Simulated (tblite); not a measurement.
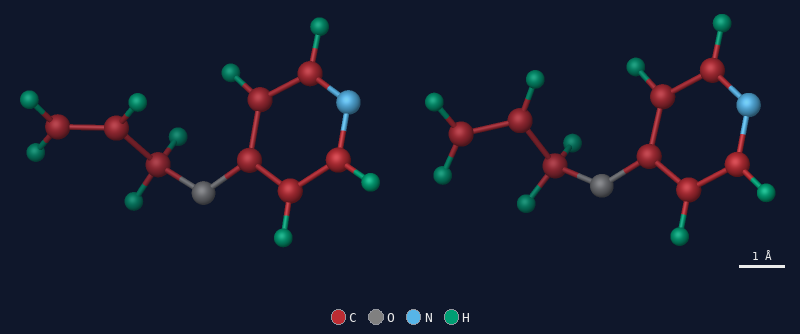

Two geometries of C8H9NO, drawn at one scale. One is the start of a relaxation, the other its converged end. The picture is a ball-and-stick view, seen at a tilt.

Theory: tblite 0.8.0, GFN2-xTB geometry optimisation, gas phase. 

Which one is relaxed?

The left one is the relaxed one. The atom that moves furthest after the best rigid fit is an H atom (0.79 Å). By element the largest moves are H 0.79 Å, C 0.28 Å, O 0.18 Å, N 0.11 Å. Near-neighbour distances that change, for instance: C–C 1.361 → 1.319 Å, C–N 1.360 → 1.325 Å, C–H 1.128 → 1.100 Å, C–H 1.056 → 1.082 Å. Among the angles between lasting bonds that change: C–C–H 127.7° → 115.1°, C–O–C 131.3° → 119.8°, C–C–C 115.2° → 124.0°. Groups turn about C–C by about 20°. The energy falls by 0.657 eV in 103 geometry steps.

The GFN2-xTB geometry optimisation behind this (19 atoms in its input) took 0.76 s (wall time) on one thread of Arm Neoverse V1, with a peak memory of 0.18 GiB. The host was shared with other jobs.
